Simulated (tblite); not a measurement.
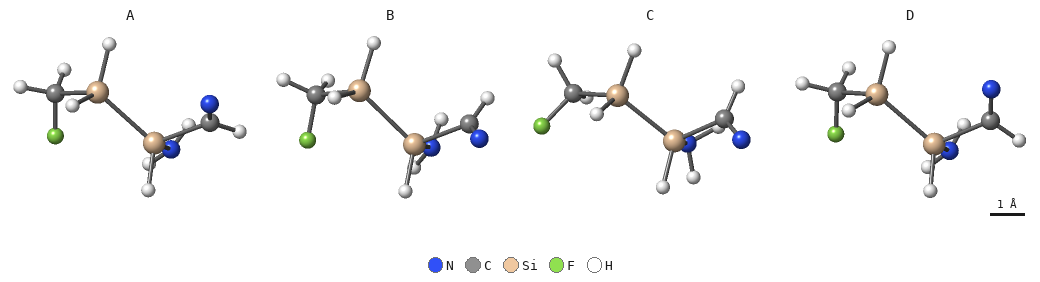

4 geometries from one relaxation of C2H8FN2Si2 (multiplicity 2), in shuffled order. Style: ball-and-stick. Shown from a free direction.

Method: GFN2-xTB geometry optimisation, gas phase (tblite). 

Put them in the order of the run, from the start to the converged end.

C, B, A, D. They are steps 0, 82, 129, 216, at +19.1 kcal/mol, +1.66 kcal/mol, +0.87 kcal/mol relative to the last. The largest move after the best rigid fit is that of an H atom, 1.72 Å. By element the largest moves are H 1.72 Å, N 1.54 Å, F 1.40 Å, Si 0.21 Å, C 0.19 Å. Near-neighbour distances that change, for instance: C–Si 1.845 → 1.970 Å, Si–Si 2.212 → 2.324 Å, C–N 1.279 → 1.205 Å, C–Si 1.865 → 1.934 Å. Bond angles that change, for instance: Si–N–H 108.3° → 117.9°, Si–N–H 111.7° → 119.9°, Si–Si–H 109.0° → 117.0°. Among other motions, groups turn about C–Si by about 105°, C–Si by about 55°. Over 216 geometry steps the energy falls by 19.1 kcal/mol.

Timing: the GFN2-xTB geometry optimisation behind this (15 atoms in its input) took 1.6 s on one thread of Arm Neoverse V1, with a peak memory of 0.18 GiB. The host was shared with other jobs, which can slow a run.
